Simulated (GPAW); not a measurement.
# free-standing triangular Ni monolayer, spacing 2.356 A: anisotropy with GPAW

One collinear state of free-standing triangular Ni monolayer, spacing 2.356 A is converged, and its anisotropy computed from it.

Calculated with GPAW 26.7.0; PBE; plane waves with GPAW's PAW setups, scalar-relativistic.

## (1) Set-up

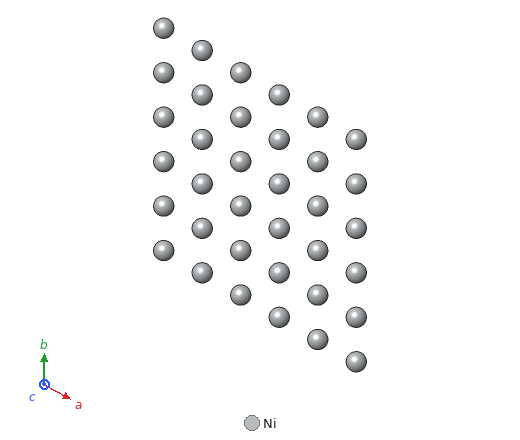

The starting structure, seen from above (nickel light grey). 5×5×1 cells are drawn. Some periodic images of atoms are drawn too.

The cell holds 1 atom: 1 Ni. Its edges and angles: a = 2.356 Å, b = 2.356 Å, c = 14.000 Å, α = 90.0°, β = 90.0°, γ = 120.0°. model lattice. Vacuum lies along c.

Coordinates:

```
Ni
1.0
     2.35600    0.00000    0.00000
    -1.17800    2.04036    0.00000
     0.00000    0.00000   14.00000
Ni
1
Direct
  0.00000 0.00000 0.50000
```

## (2) Self-consistent state

All later steps read the density of this run.

order1.py

```python
import json
import numpy as np
from ase import Atoms
from ase.parallel import paropen, parprint
from gpaw import GPAW

atoms = Atoms(['Ni'],
    cell=[[2.356, 0.0, 0.0],
         [-1.178, 2.040356, 0.0],
         [0.0, 0.0, 14.0]],
    scaled_positions=[[0.0, 0.0, 0.5]],
    pbc=True,
    magmoms=[1.0])
atoms.calc = GPAW(mode={'name': 'pw', 'ecut': 550},
    xc='PBE',
    kpts={'size': (14, 14, 1), 'gamma': True},
    occupations={'name': 'fermi-dirac', 'width': 0.05},
    convergence={'density': 1e-05, 'energy': 1e-05},
    maxiter=200,
    symmetry={'tolerance': 1e-4},
    txt='order1.txt')
e = atoms.get_potential_energy(force_consistent=True)
res = {'free_energy': e, 'energy_sigma0': atoms.get_potential_energy(), 'fermi_energy': atoms.calc.get_fermi_level()}
res['moments'] = atoms.get_magnetic_moments().tolist()
res['total'] = atoms.get_magnetic_moment()
parprint('site moments (muB):', np.round(res['moments'], 3))
parprint(f"total moment: {res['total']:.3f} muB")
parprint(f'free energy: {e:.6f} eV')
atoms.calc.write('order1.gpw')
with paropen('results.json', 'w') as f:
    json.dump(res, f)
```

The run is started by

```console
$ OMP_NUM_THREADS=1 python3 order1.py > order1.log
```

Numbers of over 12 decimals in the logs are rounded to 6 here.

Output:

```text
site moments (muB): [0.968]
total moment: 0.912 muB
free energy: -6.106781 eV

--- order1.txt ---
Input parameters:
  mode=PW(ecut=550),
  convergence={'density': 1e-05, 'energy': 1e-05},
  kpts=MonkhorstPack(size=(14, 14, 1), gamma=True),
  maxiter=200,
  occupations=Occupations(name='fermi-dirac', width=0.05),
  symmetry=Symmetry(tolerance=0.0001),
  xc=XC(name='PBE')

Diagonalizing LCAO Hamiltonian
Converting LCAO to pw mode

       Ni

Atoms  # Å, Bohr magnetons
|   | symbol |        x |        y |        z |    initial magnetic moments |
|---|--------|----------|----------|----------|-----------------------------|
| 0 |     Ni | 0.000000 | 0.000000 | 7.000000 | ( 0.0000,  0.0000,  1.0000) |

Unit cell  # Å
| periodic |         x |        y |         z |   lengths |     angles |
|----------|-----------|----------|-----------|-----------|------------|
|      yes |  2.356000 | 0.000000 |  0.000000 |  2.356000 |  90.000000 |
|      yes | -1.178000 | 2.040356 |  0.000000 |  2.356000 |  90.000000 |
|      yes |  0.000000 | 0.000000 | 14.000000 | 14.000000 | 119.999998 |

Number of symmetries: 24

BZ-sampling:
  Number of BZ points: 196
  Number of IBZ points: 24

  Monkhorst-Pack size: [14, 14, 1]
  Monkhorst-Pack shift: [0.035714, 0.035714, 0.0]

Plane wave coefficients: 2005
Cutoff: 550.0 eV

Spin-components: 2 (collinear spins)
Bands:           12
Projectors:      6
Spin-degeneracy: 1
Datatype:        complex128

Parallelization:
  kpt:    1
  domain: 1
  band:   1

Density:
  Valence electrons: 16.0
  Components: 2
  Grid points: [14 14 80]
  Charge: 0.0  # |e|

Potential:
  Grid points: [14 14 80]

[... setups left out ...]
Reference energy: -41367.998447  # eV

eigensolver:
  PPCG
  Converge bands: occupied
  niter=2

density mixing:
  MSR1-Mixer
  Pratt-step length: 0.05
  Maximum mixing coefficient: 0.75
  Old densities: 10
  SVD Regularization: 0.005
  Good broyden scale: 1.0
  Trust region scale: 1.0
  Backstep threshold: 4.0
  History deletion threshold: 6.0
  Fourier metric: weight=20.0, sigma=0.015

occupation numbers:
  Fermi-Dirac:
    width: 0.0500  # eV

poisson solver:
  ecut: 4400.0  # eV

xc functional:
  name: PBE with 2 nearest neighbor stencil

convergence criteria:
- Maximum integral of absolute [dens]ity change: 1e-05 electrons / valence electron
- Maximum [total energy] change in last 3 cyles: 1e-05 eV / valence electron
- Maximum integral of absolute [eigenst]ate change: 4e-08 eV^2 / valence electron
maximum number of iterations: 200

SCF iterations
|iter     |      energy | eigst |  dens |  magmom |
|---------|-------------|-------|-------|---------|
|iter:   1|       0s |   -6.408910 | +0.44 |       |  +1.0009|
|iter:   2|       1s |   -6.262807 | -0.68 | -1.10 |  +0.9829|
|iter:   3|       2s |   -6.070824 | -1.48 | -1.22 |  +0.9363|
|iter:   4|       3s |   -6.066574 | -2.34 | -1.66 |  +0.9227|
|iter:   5|       4s |   -6.081545 | -2.35 | -1.82 |  +0.9064|
|iter:   6|       5s |   -6.089373 | -3.14 | -2.14 |  +0.9021|
|iter:   7|       6s |   -6.098489 | -3.11 | -2.27 |  +0.8990|
|iter:   8|       7s |   -6.098794 | -3.91 | -2.40 |  +0.9000|
|iter:   9|       8s |   -6.098937 | -4.38 | -2.67 |  +0.9038|
|iter:  10|       9s |   -6.098837c| -5.18 | -3.05 |  +0.9094|
|iter:  11|       9s |   -6.098833c| -6.00 | -3.47 |  +0.9119|
|iter:  12|      10s |   -6.098826c| -6.76 | -4.10 |  +0.9121|
|iter:  13|      11s |   -6.098828c| -7.60c| -4.77 |  +0.9122|
|iter:  14|      11s |   -6.098828c| -8.18c| -5.73c|  +0.9122|

Converged in 14 steps
Energy contributions relative to reference atoms: (reference = -41367.998447)

Energy contributions:
  Kinetic:           6.142052
  Coulomb:          -4.567097
  Zero:              0.107556
  External:          0.000000
  Xc:               -7.773387
  Entropy:          -0.015906
  Spinorbit:         0.000000
  ----------------------------
  Free energy:      -6.106781
  Extrapolated:     -6.098828

dipole moment: (-2.417141, -4.186611, 0.000002)  # |e|*Ang

Total magnetic moment: (0.000000, 0.000000, 0.912199)

Local magnetic moments
|        x |        y |        z |
|----------|----------|----------|
| 0.000000 | 0.000000 | 0.968313 |  # Ni   0

Fermi level: -3.251
Eigenvalues  # (at kpt = [0.000, 0.000, 0.000])
| band index |      eig [eV] | occ [0-1] |      eig [eV] | occ [0-1] |
|------------|---------------|-----------|---------------|-----------|
|          0 |       -67.175 |     1.000 |       -66.015 |     1.000 |
|          1 |       -67.175 |     1.000 |       -66.015 |     1.000 |
|          2 |       -66.976 |     1.000 |       -65.794 |     1.000 |
|          3 |        -9.402 |     1.000 |        -9.325 |     1.000 |
|          4 |        -5.469 |     1.000 |        -4.835 |     1.000 |
|          5 |        -5.469 |     1.000 |        -4.561 |     1.000 |
|          6 |        -5.247 |     1.000 |        -4.560 |     1.000 |
|          7 |        -4.132 |     1.000 |        -2.721 |     0.000 |
|          8 |        -4.132 |     1.000 |        -2.721 |     0.000 |
|          9 |        -2.448 |     0.000 |        -2.533 |     0.000 |
|         10 |         1.859 |     0.000 |         1.799 |     0.000 |
|         11 |         2.843 |     0.000 |         2.750 |     0.000 |

No gap
No difference between direct/indirect transitions
```

Elapsed: 16 s, on 1 MPI rank of Intel Xeon 6975P-C (Granite Rapids), shared host; peak memory 0.18 GiB.

Spin moment in the augmentation sphere by atom:

```csv
atom,spin moment in the augmentation sphere (μB)
Ni1,0.968
```

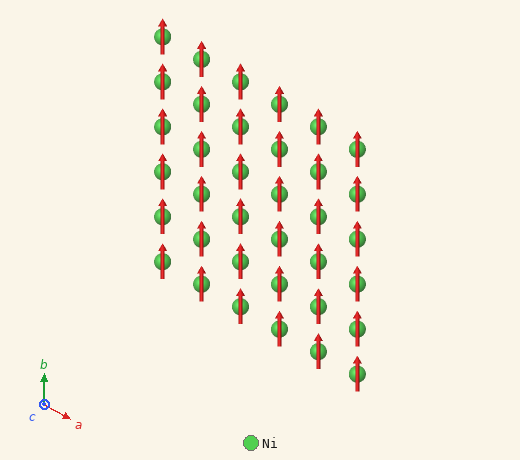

Spin moment in the augmentation sphere as arrows, the longest 0.968 μB. Up and down stand for the sign. Arrows give size and sign along the axis of quantisation, drawn up and down the page. 5×5×1 cells are drawn. Some periodic images of atoms are drawn too.

Numbers from this step:

```yaml
magnetization: 0.9122 μB
final_state: ferromagnetic
```

After 14 cycles the largest moment stands at 0.968 μB.

## (3) Non-self-consistent run

The steps that follow sum over empty states, which the ground-state run does not converge; 12 states a spin are converged here at the frozen density and written with their wave functions.

It starts from the saved density of the lowest of the states tried.

nscf.py

```python
from gpaw import GPAW

calc = GPAW('order1.gpw').fixed_density(
    kpts={'size': (14, 14, 1), 'gamma': True},
    nbands=16,
    convergence={'bands': 12, 'eigenstates': 1e-9},
    eigensolver='ppcg',
    parallel={'domain': 1},
    txt='nscf.txt')
calc.write('nscf.gpw', mode='all')
```

The run is started by

```console
$ OMP_NUM_THREADS=1 python3 nscf.py > nscf.log
```

Output:

```text
Input parameters:
  mode=PW(ecut=550),
  convergence={'bands': 12, 'eigenstates': 1e-09},
  eigensolver=PPCG(niter=2, min_niter=1, max_buffer_mem=209715200, blocksize=None, rr_modulo=5, include_cg=True, promote_inner_dtype=False, tolerances=None),
  gpts=array([14, 14, 80]),
  kpts=MonkhorstPack(size=(14, 14, 1), gamma=True),
  maxiter=200,
  nbands=16,
  occupations=Occupations(name='fermi-dirac', width=0.05),
  parallel={'domain': 1},
  symmetry=Symmetry(tolerance=0.0001),
  xc=XC(name='PBE')
```

Run time: 12 s. Hardware: 1 MPI rank; peak memory 0.2 GiB.

## (4) Magnetocrystalline anisotropy

Spin–orbit coupling is added in the basis of the saved states for each direction of the moments. The change in the band energy is the anisotropy energy, with no new self-consistent run.

anisotropy.py

```python
import json
import numpy as np
from ase.parallel import paropen, parprint
from gpaw import GPAW
from gpaw.spinorbit import soc_eigenstates

calc = GPAW('nscf.gpw')
angles = [[0.0, 0.0], [90.0, 0.0], [90.0, 90.0], [45.0, 0.0]]  # theta, phi in degrees
res = {'rows': []}
for scale in [1.0]:
    e0 = None
    for theta, phi in angles:
        soc = soc_eigenstates(calc, n2=12, scale=scale, theta=theta, phi=phi)
        e = soc.calculate_band_energy()
        e0 = e if e0 is None else e0
        orbital = soc.get_orbital_magnetic_moments()
        res['rows'].append([scale, theta, phi, 1000 * (e - e0), orbital.tolist()])
        parprint(f'scale {scale} theta {theta:6.1f} phi {phi:6.1f}  dE = {1000 * (e - e0):9.4f} meV  |L| =', np.round(np.linalg.norm(orbital, axis=1), 4))
with paropen('results.json', 'w') as f:
    json.dump(res, f)
```

The run is started by

```console
$ OMP_NUM_THREADS=1 python3 anisotropy.py > anisotropy.log
```

Output:

```text
scale 1.0 theta    0.0 phi    0.0  dE =    0.0000 meV  |L| = [0.0746]
scale 1.0 theta   90.0 phi    0.0  dE =   -0.2243 meV  |L| = [0.1435]
scale 1.0 theta   90.0 phi   90.0  dE =   -0.2241 meV  |L| = [0.1435]
scale 1.0 theta   45.0 phi    0.0  dE =   -0.1180 meV  |L| = [0.1145]
```

It took 3.1 s on 1 MPI rank; peak memory 0.14 GiB.

Directions, in the order of the table: the normal; the first cell vector; the in-plane normal to it; 0.50 of the way from the normal to the first cell vector.

Theta from the Cartesian z axis, phi from x; spin up lies along the direction. Anisotropy, by row:

```csv
spin-orbit scale,theta (degrees),phi (degrees),band energy less the first direction's (meV a cell),orbital moment of atom 1 along the direction (μB),sum of orbital moments along the direction (μB a cell)
1,0,0,0,0.07455,0.07455
1,90,0,-0.2243,0.1435,0.1435
1,90,90,-0.2241,0.1435,0.1435
1,45,0,-0.118,0.1091,0.1091
```

## (5) What came out

```yaml
state: ferromagnetic
largest_site_moment: 0.968 μB
spread_of_the_directions_energies: 0.224 meV a cell
easiest_direction_tried: the plane normal to the layer's normal
```

About the ferromagnetic state the directions differ by 0.224 meV a cell, with the plane normal to the layer's normal easiest. The anisotropy comes from the force theorem at a frozen potential; it needs a check on a finer mesh, and shape anisotropy is not in it.

[Logs and program files are shortened in this print: banners, set-up blocks, solver, clock and traceback lines can be left out without a mark of their own.]

[Logs are printed without paths, hosts, clocks, repeated set-up lines and the standing remarks that a program may print on its own settings, such as how far it seeks lower states.]

[Hosts, paths, dates, database ids (printed as entryN), source tags and the programs' standing remarks are cut or masked in the printed files.]

[Where a cell is said to come from a database of computed structures, the database is the Materials Project.]
